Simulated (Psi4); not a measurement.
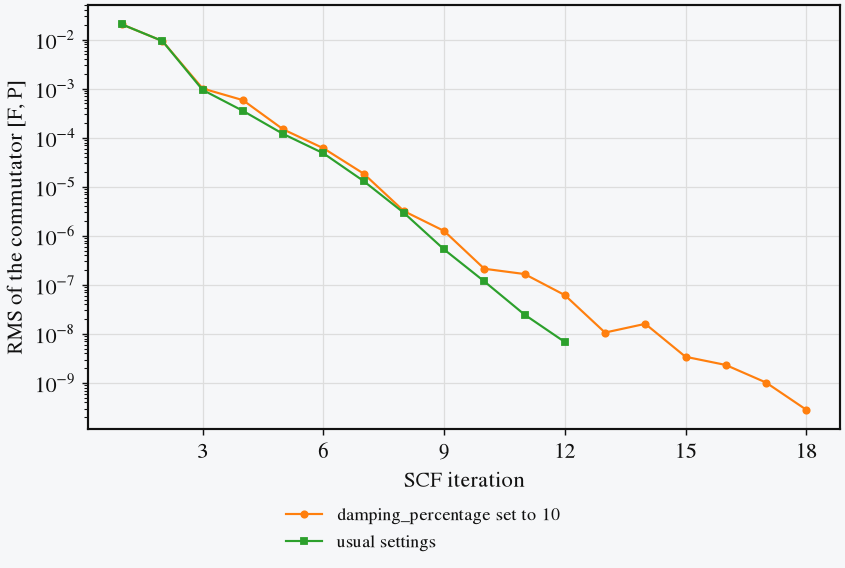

Two SCF runs that differ in one setting.
The run: GeH₂S (SMILES [SH][GeH]), by RHF REMP2, cc-pVDZ (Psi4).

How did each SCF end?

“usual settings” converged in 12 iterations. “damping_percentage set to 10” converged in 18 iterations. Damping keeps part of the old density at each step, which slows an SCF that didn't need it. Both end at the same energy within 1 meV.

Time and hardware: of two timed runs behind this, the shorter took 36 s of wall time and the longer 39 s, on one thread of Intel Xeon Platinum 8259CL (Skylake/Cascade Lake). Shared hosts.
